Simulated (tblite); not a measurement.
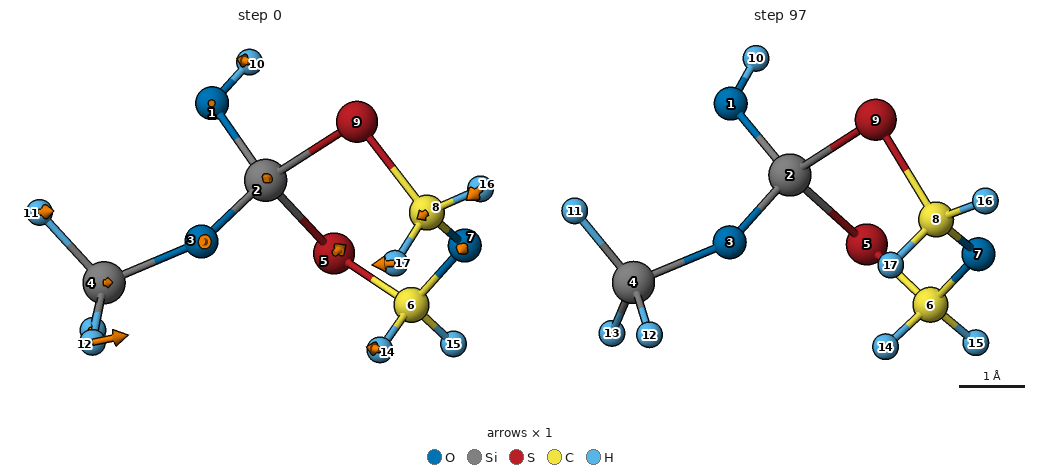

The structure of C₂H₈O₃S₂Si₂ before (left) and after (right) a relaxation, at one scale. The orange arrows give the displacements, at their true length.

Style: ball-and-stick. Shown at a tilt.

Computed with GFN2-xTB geometry optimisation, gas phase in tblite. 

What changed between the two?

H12 moves most after the best rigid fit: 0.60 Å. By element the largest moves are H 0.60 Å, O 0.30 Å, S 0.29 Å, C 0.21 Å, Si 0.18 Å. Some distances before and after: Si2–S5 2.089 → 2.142 Å, O7–C8 1.432 → 1.384 Å, S5–C6 1.800 → 1.846 Å, O1–Si2 1.656 → 1.611 Å. Bond angles that change, for instance: Si2–O3–Si4 139.2° → 149.0°, O3–Si4–H12 108.6° → 100.7°, Si2–O1–H10 113.2° → 120.8°. Among other motions, torsion angles change about Si2–O3 by about 20°. The energy falls by 31.4 kJ/mol in 97 geometry steps.

Time and hardware: the GFN2-xTB geometry optimisation behind this (17 atoms in its input) took 0.89 s (wall time) on one thread of AMD EPYC 9R45, with a peak memory of 0.18 GiB. The host was shared with other jobs, which can slow a run.
